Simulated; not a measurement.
# BPb3: which structure is lowest, part 2 of 3

Aim: relax 2 candidate structures of BPb3 by the same steps and rank them by energy.

DFT PBE, scalar-relativistic, plane waves, PAW. Earlier steps stand in the parts before.

### Step 5. Changing settings: mp_grid.grid [8, 8, 8], occupations.method tetrahedron_uncorrected, width left out

Input file input.yaml:

```yaml
crystal:
  lattice:
    - [5.136377992, 0.0, 0.0]
    - [0.0, 5.136377992, 0.0]
    - [0.0, 0.0, 5.136377992]
  atoms:
    - { symbol: B, position: [0.0, 0.0, 0.0] }
    - { symbol: Pb, position: [0.5, 0.0, 0.0] }
    - { symbol: Pb, position: [0.0, 0.5, 0.0] }
    - { symbol: Pb, position: [0.0, 0.0, 0.5] }
basis:
  ecutwfc: 420
kpoints:
  mp_grid: { grid: [8, 8, 8] }
hamiltonian:
  xc: pbe
scf:
  occupations: { method: tetrahedron_uncorrected }
output:
  forces: true
  eigenvalues: true
  stress: true
```

Started as:

```
$ dft run input.yaml --threads 1 --pin off --max-ram 2560MiB --backend cpu --events-out ev --progress --plain --runs-dir out
```

What it wrote, cut to the lines that bear on the results:

```text
Warning: RAYON_NUM_THREADS=1 ignored (pool sized by the plan → 1); use --threads N
[...]
Pseudopotentials: kind: paw
Pseudopotential: B, paw, valence charge 3, recommended cutoff 420 eV (normal), B.paw
Pseudopotential: Pb, paw, valence charge 14, recommended cutoff 420 eV (normal), Pb.paw
Functional definition: PBE
[...]
Crystal: 4 atoms, lattice volume = 135.510 Å³
[...]
  atom   1  B     -0.00000000     0.00000000    -0.00000000
  atom   2  Pb    -0.00000000    -0.00000000    -0.00000000
  atom   3  Pb     0.00000000     0.00000000     0.00000000
  atom   4  Pb     0.00000000    -0.00000000     0.00000000
[...]
--- Stress (GPa, compression-positive) ---
        0.312406       0.000000       0.000000
        0.000000       0.312406       0.000000
        0.000000       0.000000       0.312406
  P = ⅓ Tr σ = 0.3124 GPa (3.124 kbar)
--- Band table (eV; the first three rows and the last of 35) ---
[... band rows left out ...]
[...]
```

Run time: 8.9 s. Hardware: 1 thread of Arm Neoverse V1, shared host; peak memory 0.39 GiB.

```csv
run,ending,energy change,pressure (GPa),gap (eV),force (eV/Å),cycles,time
step 4,converged,0,0.0,0.00,0.00,-,28 s
variant,converged,+22.3 meV/atom (σ→0),0.3,0.00,0.00,8,8.9 s
```

Changing the k-point mesh and smearing moves the energy by +22.3 meV/atom (σ→0 values), and the pressure goes from 0.0 to 0.3 GPa. More than one kind of setting changed, and this run alone doesn't tell their shares apart. The variant is not converged in its settings.

### Step 6. Candidate B: Cu3Au (L1_2) type (Pm-3m, No. 221)

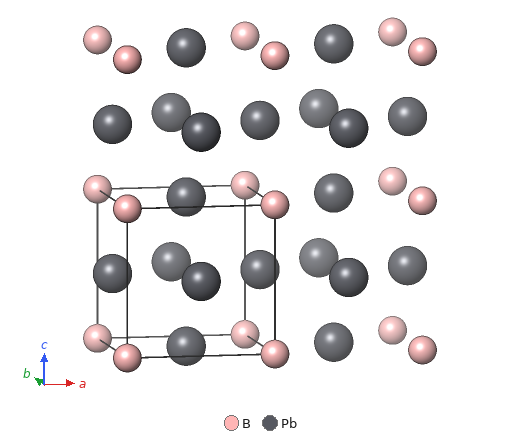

The start of candidate B, seen slightly off an axis (boron pink, lead dark grey); 2×1×2 cells, with atoms on the faces drawn twice.

```xyz
4
Lattice="4.5912 0.0000 0.0000 0.0000 4.5912 0.0000 0.0000 0.0000 4.5912" Properties=species:S:1:pos:R:3 pbc="T T T"
B     0.0000    0.0000    0.0000
Pb    0.0000    2.2956    2.2956
Pb    2.2956    0.0000    2.2956
Pb    2.2956    2.2956    0.0000
```

### Step 7. A first look at the start (candidate B)

Input file input.yaml:

```yaml
crystal:
  lattice:
    - [4.5911733931, 0.0, 0.0]
    - [0.0, 4.5911733931, 0.0]
    - [0.0, 0.0, 4.5911733931]
  atoms:
    - { symbol: B, position: [0.0, 0.0, 0.0] }
    - { symbol: Pb, position: [0.0, 0.5, 0.5] }
    - { symbol: Pb, position: [0.5, 0.0, 0.5] }
    - { symbol: Pb, position: [0.5, 0.5, 0.0] }
basis:
  ecutwfc: 420
kpoints:
  mp_grid: { grid: [4, 4, 4] }
hamiltonian:
  xc: pbe
scf:
  occupations: { method: gaussian, width: 0.1 }
  lower_state_search: "off"
output:
  forces: true
  stress: true
  eigenvalues: true
```

Started as:

```
$ dft run input.yaml --threads 1 --pin off --max-ram 2560MiB --backend cpu --events-out ev --progress --plain --runs-dir out
```

What it wrote, cut to the lines that bear on the results:

```text
Warning: RAYON_NUM_THREADS=1 ignored (pool sized by the plan → 1); use --threads N
[...]
Pseudopotentials: kind: paw
Pseudopotential: B, paw, valence charge 3, recommended cutoff 420 eV (normal), B.paw
Pseudopotential: Pb, paw, valence charge 14, recommended cutoff 420 eV (normal), Pb.paw
Functional definition: PBE
[...]
Crystal: 4 atoms, lattice volume = 96.777 Å³
[...]
  atom   1  B     -0.00000000     0.00000000    -0.00000000
  atom   2  Pb     0.00000000    -0.00000000    -0.00000000
  atom   3  Pb     0.00000000    -0.00000000    -0.00000000
  atom   4  Pb    -0.00000000    -0.00000000     0.00000000
[...]
--- Stress (GPa, compression-positive) ---
        5.027481       0.000000       0.000000
        0.000000       5.027481       0.000000
        0.000000       0.000000       5.027481
  P = ⅓ Tr σ = 5.0275 GPa (50.275 kbar)
--- Band table (eV; the first three rows and the last of 10) ---
[... band rows left out ...]
[...]
```

Run time: 1.9 s. Hardware: 1 thread of Arm Neoverse V1, shared host; peak memory 0.32 GiB.

The probe gives pressure 5.0 GPa, largest force 0.00 eV/Å, gap on this mesh none (metal). With stress or forces this large, a rough relaxation on a coarse mesh goes ahead of the careful one.

### Step 8. Coarse relaxation (candidate B)

Edit input.yaml of step 7 so:

```diff
@@ -23 +23,6 @@
   eigenvalues: true
+relax:
+  adjacent_minimum: "off"
+  f_tol: 0.04
+  max_steps: 70
+  cell: { stress_tol: 0.4 }
```

Started as:

```
$ dft run input.yaml --threads 1 --pin off --max-ram 2560MiB --backend cpu --events-out ev --progress --plain --runs-dir out
```

What it wrote:

```text
Warning: RAYON_NUM_THREADS=1 ignored (pool sized by the plan → 1); use --threads N
Engine: dft, aarch64-unknown-linux-gnu
Pseudopotentials: kind: paw
Pseudopotential: B, paw, valence charge 3, recommended cutoff 420 eV (normal), B.paw
Pseudopotential: Pb, paw, valence charge 14, recommended cutoff 420 eV (normal), Pb.paw
Functional definition: PBE
  parameter kappa = 0.804
  parameter beta = 0.06672455060314922
  exchange = pbe_x(kappa = kappa, mu = beta*pi^2/3)
  correlation = pbe_c(beta = beta)
Crystal: 4 atoms, lattice volume = 96.777 Å³
Basis set: ecut = 420 eV, 1863 PW (Γ), exchange–correlation on 64×64×64 points (8 copies of the dense FFT grid, shifted against one another)
Bands: 27, of which v1, the nominal top of the filled ones, is band 23 counted from 1 (22 counted from 0)
Symmetry: 48 space group operations
Space group: Pm-3m (ITA 221), of the structure as read, at distance tolerance 4.6e-5 Å
k-points: 10 of 64
Non-local potential: B, projectors of the file, l = 0: 2, l = 1: 2, l = 2: 1
Non-local potential: Pb, projectors of the file, l = 0: 2, l = 1: 2, l = 2: 2, l = 3: 2
PAW form: soft (Blöchl's): semilocal exchange-correlation on the pseudo side does not see the compensation charge
PAW one-centre angular grid: B, 110 points (default); XC on 64 Gauss nodes
PAW one-centre angular grid: Pb, 590 points (default); XC on 64 Gauss nodes
Initial density: superposition of atomic densities (neutral atoms: chi_scale 0, normalization atom), corrected by the library's trained network
Initial wavefunctions: pseudopotential atomic-orbital guess
Functional: x = pbe(κ = 0.804, μ = 0.2195149727645171), c = pbe(β = 0.06672455060314922)
SCF iter   1: F=—  HF=-35871.244343 eV  |F-HF|=—  |Δ(HF+E_count)|=         —  Δρ=1.57e-3  dr2=6.60e-3  ethr=1.77e-3  ⟨swp⟩=8.5  Hψ=1382  notcnv=0
preconditioner: auto → Resta (q_TF=auto, 2.401 Å⁻¹)  ε∞=3.8  [insulator: Δε(μ)=0.109 eV  Ē_g=15.046 eV  σ=0.100 eV  W_gap=0.52  n_scr=26 (ndim 8)  ℏωp=25.3 eV  f_vac=0.000  D(μ)=3.58/eV (n_scr^D=26)  ε∞_Penn≈3.8]
SCF iter   2: F=—  HF=-35871.243830 eV  |F-HF|=—  |Δ(HF+E_count)|=   5.14e-4  Δρ=5.32e-4  dr2=2.03e-4  ethr=1.47e-5  ⟨swp⟩=2.0  Hψ=435  notcnv=0
SCF iter   3: F=—  HF=-35871.243936 eV  |F-HF|=—  |Δ(HF+E_count)|=   1.06e-4  Δρ=3.07e-4  dr2=7.19e-5  ethr=4.50e-7  ⟨swp⟩=1.8  Hψ=342  notcnv=0
SCF iter   4: F=—  HF=-35871.243964 eV  |F-HF|=—  |Δ(HF+E_count)|=   2.83e-5  Δρ=3.05e-5  dr2=8.64e-7  ethr=1.60e-7  ⟨swp⟩=2.0  Hψ=339  notcnv=0
iter 5 did not close the SCF: its close was put off for the readings that it lacked (scf_convergence_deferred on its scf_iter line)
SCF iter   5: F=-35871.243965 eV  HF=-35871.243965 eV  |F-HF|=3.30e-8  |Δ(HF+E_count)|=   4.00e-7  Δρ=6.57e-6  dr2=3.11e-8  ethr=1.92e-9  ⟨swp⟩=2.4  Hψ=400  notcnv=0
SCF iter   6: F=-35871.243965 eV  HF=-35871.243965 eV  |F-HF|=5.02e-10  |Δ(HF+E_count)|=   3.79e-8  Δρ=9.81e-7  dr2=9.70e-10  ethr=6.90e-11  ⟨swp⟩=4.7  Hψ=1208  notcnv=0
SCF 1 converged in 6 iterations: F = -35871.243965 eV  dr2 = 9.70e-10
relax step   1: F+E_penalty+E_count = -35871.24396485 eV  Δ(F+E_penalty+E_count) = +0.000e0 eV  max|allowed force component| = 6.722e-29 eV/Å  Δτ_max = 0.0000 Å  P = +5.027 GPa  Ω = 96.777 Å³  (6 SCF iters, dr2 threshold 1.00e-7 eV, accepted)
Crystal: 4 atoms, lattice volume = 111.632 Å³
Basis set: ecut = 420 eV, 2109 PW (Γ), exchange–correlation on 64×64×64 points (8 copies of the dense FFT grid, shifted against one another)
Initial density: handed on by an earlier stage of this run
Initial wavefunctions: those handed on with the density
iter 1 solved again at ethr=2.50e-4 eV; its pass at ethr=3.10e-3 eV (dr2=1.13e-1 eV) is discarded
SCF iter   1: F=—  HF=-35871.382184 eV  |F-HF|=—  |Δ(HF+E_count)|=         —  Δρ=5.29e-3  dr2=1.13e-1  ethr=2.50e-4  ⟨swp⟩=1.0  Hψ=1809  notcnv=0
preconditioner: auto → Resta (q_TF=auto, 2.345 Å⁻¹)  ε∞=3.5  [insulator: Δε(μ)=0.259 eV  Ē_g=14.768 eV  σ=0.100 eV  W_gap=0.88  n_scr=26 (ndim 8)  ℏωp=23.6 eV  f_vac=0.000  D(μ)=0.98/eV (n_scr^D=0)  ε∞_Penn≈3.5]
SCF iter   2: F=—  HF=-35871.357643 eV  |F-HF|=—  |Δ(HF+E_count)|=   2.45e-2  Δρ=1.36e-3  dr2=1.63e-3  ethr=2.50e-4  ⟨swp⟩=2.1  Hψ=355  notcnv=0
SCF iter   3: F=—  HF=-35871.357869 eV  |F-HF|=—  |Δ(HF+E_count)|=   2.26e-4  Δρ=8.22e-4  dr2=5.96e-4  ethr=3.61e-6  ⟨swp⟩=1.1  Hψ=351  notcnv=0
SCF iter   4: F=—  HF=-35871.358033 eV  |F-HF|=—  |Δ(HF+E_count)|=   1.64e-4  Δρ=1.97e-4  dr2=5.01e-5  ethr=1.32e-6  ⟨swp⟩=1.7  Hψ=286  notcnv=0
SCF iter   5: F=—  HF=-35871.358040 eV  |F-HF|=—  |Δ(HF+E_count)|=   7.43e-6  Δρ=4.52e-5  dr2=3.15e-6  ethr=1.11e-7  ⟨swp⟩=2.7  Hψ=497  notcnv=0
SCF iter   6: F=-35871.358041 eV  HF=-35871.358041 eV  |F-HF|=1.25e-8  |Δ(HF+E_count)|=   1.28e-6  Δρ=5.54e-6  dr2=4.94e-8  ethr=8.89e-10  ⟨swp⟩=7.3  Hψ=1237  notcnv=0
SCF 2 converged in 6 iterations: F = -35871.358041 eV  dr2 = 4.94e-8
relax step   2: F+E_penalty+E_count = -35871.35804124 eV  Δ(F+E_penalty+E_count) = -1.141e-1 eV  max|allowed force component| = 1.650e-28 eV/Å  Δτ_max = 0.0000 Å  P = -1.762 GPa  Ω = 111.632 Å³  energy of the carried Pulay correction = -2.924e-3 eV  (6 SCF iters, dr2 threshold 4.00e-7 eV, accepted)
Crystal: 4 atoms, lattice volume = 107.355 Å³
Basis set: ecut = 420 eV, 2103 PW (Γ), exchange–correlation on 64×64×64 points (8 copies of the dense FFT grid, shifted against one another)
iter 1 solved again at ethr=9.61e-6 eV; its pass at ethr=3.10e-3 eV (dr2=4.33e-3 eV) is discarded
SCF iter   1: F=—  HF=-35871.386783 eV  |F-HF|=—  |Δ(HF+E_count)|=         —  Δρ=1.13e-3  dr2=4.53e-3  ethr=9.61e-6  ⟨swp⟩=2.2  Hψ=1677  notcnv=0
preconditioner: auto → Resta (q_TF=auto, 2.360 Å⁻¹)  ε∞=3.7  [insulator: Δε(μ)=0.137 eV  Ē_g=14.699 eV  σ=0.100 eV  W_gap=0.67  n_scr=26 (ndim 8)  ℏωp=24.0 eV  f_vac=0.000  D(μ)=2.87/eV (n_scr^D=18)  ε∞_Penn≈3.7]
SCF iter   2: F=—  HF=-35871.385917 eV  |F-HF|=—  |Δ(HF+E_count)|=   8.66e-4  Δρ=3.04e-4  dr2=1.17e-4  ethr=9.61e-6  ⟨swp⟩=2.0  Hψ=310  notcnv=0
SCF iter   3: F=—  HF=-35871.385898 eV  |F-HF|=—  |Δ(HF+E_count)|=   1.94e-5  Δρ=1.72e-4  dr2=2.98e-5  ethr=2.60e-7  ⟨swp⟩=1.8  Hψ=287  notcnv=0
SCF iter   4: F=—  HF=-35871.385906 eV  |F-HF|=—  |Δ(HF+E_count)|=   8.71e-6  Δρ=1.84e-5  dr2=4.72e-7  ethr=6.62e-8  ⟨swp⟩=2.3  Hψ=409  notcnv=0
SCF iter   5: F=-35871.385906 eV  HF=-35871.385906 eV  |F-HF|=6.90e-9  |Δ(HF+E_count)|=   2.50e-7  Δρ=7.02e-6  dr2=4.51e-8  ethr=8.89e-10  ⟨swp⟩=5.9  Hψ=1178  notcnv=0
SCF 3 converged in 5 iterations: F = -35871.385906 eV  dr2 = 4.51e-8
relax step   3: F+E_penalty+E_count = -35871.38590649 eV  Δ(F+E_penalty+E_count) = -2.787e-2 eV  max|allowed force component| = 7.529e-29 eV/Å  Δτ_max = 0.0000 Å  P = -0.221 GPa  Ω = 107.355 Å³  energy of the carried Pulay correction = -2.126e-3 eV  (5 SCF iters, dr2 threshold 4.00e-7 eV, accepted)
Initial wavefunctions: pseudopotential atomic-orbital guess (no wavefunctions were taken with the density)
iter 1 solved again at ethr=6.19e-8 eV; its pass at ethr=3.10e-3 eV (dr2=2.78e-5 eV) is discarded
SCF iter   1: F=—  HF=-35871.388301 eV  |F-HF|=—  |Δ(HF+E_count)|=         —  Δρ=1.45e-4  dr2=5.18e-6  ethr=6.19e-8  ⟨swp⟩=3.8  Hψ=2094  notcnv=0
preconditioner: auto → Resta (q_TF=auto, 2.360 Å⁻¹)  ε∞=3.7  [insulator: Δε(μ)=0.148 eV  Ē_g=14.725 eV  σ=0.100 eV  W_gap=0.70  n_scr=26 (ndim 8)  ℏωp=24.0 eV  f_vac=0.000  D(μ)=2.53/eV (n_scr^D=18)  ε∞_Penn≈3.7]
SCF iter   2: F=—  HF=-35871.388303 eV  |F-HF|=—  |Δ(HF+E_count)|=   2.76e-6  Δρ=7.14e-5  dr2=9.61e-7  ethr=1.15e-8  ⟨swp⟩=3.0  Hψ=514  notcnv=0
SCF iter   3: F=—  HF=-35871.388308 eV  |F-HF|=—  |Δ(HF+E_count)|=   4.10e-6  Δρ=1.72e-5  dr2=1.22e-7  ethr=2.14e-9  ⟨swp⟩=3.0  Hψ=510  notcnv=0
SCF iter   4: F=—  HF=-35871.388308 eV  |F-HF|=—  |Δ(HF+E_count)|=   2.26e-7  Δρ=4.04e-6  dr2=7.50e-9  ethr=2.72e-10  ⟨swp⟩=2.0  Hψ=317  notcnv=0
SCF iter   5: F=-35871.388308 eV  HF=-35871.388308 eV  |F-HF|=8.73e-11  |Δ(HF+E_count)|=   9.97e-9  Δρ=3.81e-7  dr2=1.67e-10  ethr=5.69e-12  ⟨swp⟩=5.0  Hψ=1058  notcnv=0
SCF 4 converged in 5 iterations: F = -35871.388308 eV  dr2 = 1.67e-10
relax step   4: F+E_penalty+E_count = -35871.38830777 eV  Δ(F+E_penalty+E_count) = -2.401e-3 eV  max|allowed force component| = 3.592e-29 eV/Å  Δτ_max = 0.0000 Å  P = -0.213 GPa  Ω = 107.355 Å³  stress off target by 2.13e-1 GPa  SCF on the basis re-selected at this cell (its energy is not comparable with the rows above)  (5 SCF iters)
basis re-selected at this cell: Δ(F+E_penalty+E_count) = -2.401e-3 eV, ΔP = +0.008 GPa vs the last step (what re-selecting the basis moved, of the pressure what is left beyond the Pulay correction that the steps carried, after the strain that the cell walked since its last selection, with what the two solves' SCF thresholds leave and, on support functions, any second-order correction that the steps lacked; it is no measure of the basis error at this ecutwfc). This SCF's stress stands 2.13e-1 GPa from its target on what of the cell is left free (relax.cell.stress_tol is 4.00e-1 GPa) and its largest allowed force component is 3.59e-29 eV/Å (relax.f_tol is 4.00e-2 eV/Å): within both
SCF converged after 5 iterations
Free energy (F): -35871.388308 eV
Harris-Foulkes:  -35871.388308 eV  (|F-HF|=8.73e-11)
Internal energy: -35871.375695 eV  (E = F + TS)
E sigma→0 (E₀):  -35871.382002 eV
Entropy (-TS):   -0.012613 eV (-3.153 meV/atom)
Fermi energy:    9.089256 eV
--- Per-component energies (eV) ---
  E_band       = -148.833452
  E_kinetic    = 899.478499
  E_local      = -3372.358136  (includes V_loc(G=0)·N_el)
  E_nonlocal   = 1064.671244
  E_hartree    = 1347.417515
  E_xc         = -689.768617
  E_vxc        = -429.391622  (∫ρ·V_xc dr)
  E_paw        = -31294.652733  (= ΣΔE_a)
  E_vpaw       = -1006.068373  (= ΣTr[D̂ρ^β])
  E_aug_tail   = 0.000131  (compensation charges beyond the density's cutoff)
  E_ewald      = -3826.163597
  E_smearing   = -0.012613  (= −TS)
  E_closure    = -0.000000  (closes the sum)
  Σ components = -35871.388308   (vs F -35871.388308, Δ=0.00e0)
--- Forces (eV/Å), atoms counted from 1 ---
  atom   1  B      0.00000000     0.00000000    -0.00000000
  atom   2  Pb    -0.00000000    -0.00000000     0.00000000
  atom   3  Pb     0.00000000    -0.00000000    -0.00000000
  atom   4  Pb     0.00000000     0.00000000    -0.00000000
  max |Σ_I F_I| component: 6.28e-29 eV/Å
--- Stress (GPa, compression-positive) ---
       -0.213027      -0.000000       0.000000
       -0.000000      -0.213027      -0.000000
        0.000000      -0.000000      -0.213027
  P = ⅓ Tr σ = -0.2130 GPa (-2.130 kbar)
--- Band table (eV; the first three rows and the last of 10) ---
  k-point 0: bands = ["-7.6262", "-7.6262", "-7.6262", "-7.5942", "-7.4499", "-7.4499", "-7.2769", "-7.2769", "-7.2769", "-7.1995", "-7.1995", "-7.1141", "-7.0562", "-7.0562", "-7.0562", "-1.9465", "3.4028", "3.4028", "5.2021", "6.6587", "6.6587", "6.6587", "11.2613", "11.2613", "11.2613", "12.5998", "12.5998"]
  k-point 1: bands = ["-7.6164", "-7.5526", "-7.5526", "-7.5418", "-7.4419", "-7.4048", "-7.2870", "-7.2813", "-7.2813", "-7.2432", "-7.1986", "-7.1530", "-7.1433", "-7.1433", "-7.0561", "-1.5435", "1.8699", "3.4851", "4.9654", "7.1634", "7.1634", "9.0152", "10.4706", "10.4706", "10.5594", "11.2929", "12.4537"]
  k-point 2: bands = ["-7.6058", "-7.4681", "-7.4264", "-7.3901", "-7.3901", "-7.3466", "-7.3466", "-7.3347", "-7.3157", "-7.2978", "-7.2584", "-7.2584", "-7.2193", "-7.1954", "-7.0561", "-0.6872", "0.2925", "3.5743", "4.9964", "8.3955", "8.3955", "8.7681", "8.7681", "10.0109", "10.4680", "12.0142", "12.5978"]
  k-point 9: bands = ["-7.5149", "-7.5149", "-7.5149", "-7.4683", "-7.4683", "-7.4683", "-7.4628", "-7.2459", "-7.2459", "-7.2459", "-7.2304", "-7.2304", "-7.1018", "-7.1018", "-7.1018", "1.6598", "1.6598", "1.6598", "4.3903", "5.0248", "5.9095", "5.9095", "5.9095", "13.2562", "13.2562", "13.2562", "16.1340"]
--- Relaxed structure (3 steps of the walk, 3 accepted, 1 SCFs on fresh bases) ---
  F+E_penalty+E_count = -35871.38830777 eV   max|allowed force component| = 3.592e-29 eV/Å   (the final SCF, on the basis selected at the relaxed cell)
  cell:  # Å, volume = 107.3554 Å³
    - [4.752709782291983, 2.8888949165808534e-34, -3.3382785702712086e-33]
    - [2.8888949165808534e-34, 4.752709782291983, 1.925929944387236e-34]
    - [-2.69630192214213e-33, 6.419766481290786e-35, 4.752709782291983]
  atoms:
    - { symbol: B, position: [-1.398284475814096e-34, -1.0487133568375856e-35, 7.865350176505439e-36] }
    - { symbol: Pb, position: [5.593137903279399e-35, 0.5, 0.5] }
    - { symbol: Pb, position: [0.5, 3.4957111893250894e-36, 0.5] }
    - { symbol: Pb, position: [0.5, 0.5, -6.117494581675597e-36] }
```

Run time: 8.2 s. Hardware: 1 thread of Arm Neoverse V1, shared host; peak memory 0.34 GiB.

Step by step:

```
step  energy from step 1 (eV/cell)  largest force component (eV/Å)  pressure (GPa)  volume (Å³)
   1                        0.0000                          0.0000            5.03        96.78
   2                       -0.1141                          0.0000           -1.76       111.63
   3                       -0.1419                          0.0000           -0.22       107.36
   4                       -0.1443                          0.0000           -0.21       107.36
```

Step 1 is the start. Step 4 repeats the geometry before it on a plane-wave basis chosen anew for that cell, so its energy need not be comparable with the rows above.

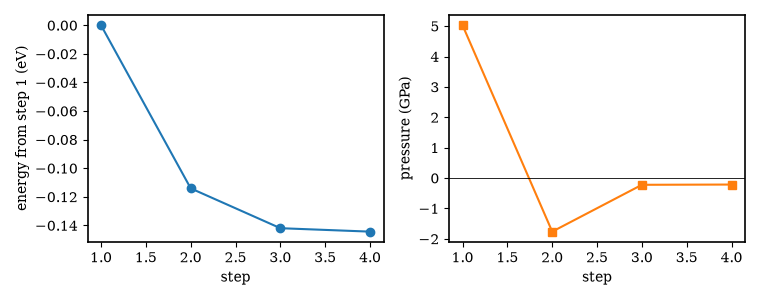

Energy and pressure along the relaxation.

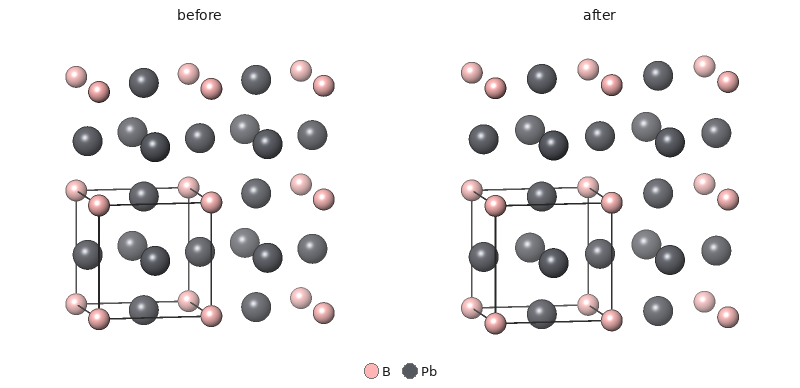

Before and after, at one scale.

|  | before | after | change |
| --- | --- | --- | --- |
| a (Å) | 4.591 | 4.753 | +3.5 % |
| b (Å) | 4.591 | 4.753 | +3.5 % |
| c (Å) | 4.591 | 4.753 | +3.5 % |
| volume (Å³/atom) | 24.19 | 26.84 | +10.9 % |
| shortest distance (Å) | 3.246 | 3.361 | +3.5 % |
| space group (0.01 Å) | Pm-3m | Pm-3m | same |

Forces and stress were held to the start's 48 operations: a distortion of lower symmetry was not tested.

(Part 2 of 3 ends here.)
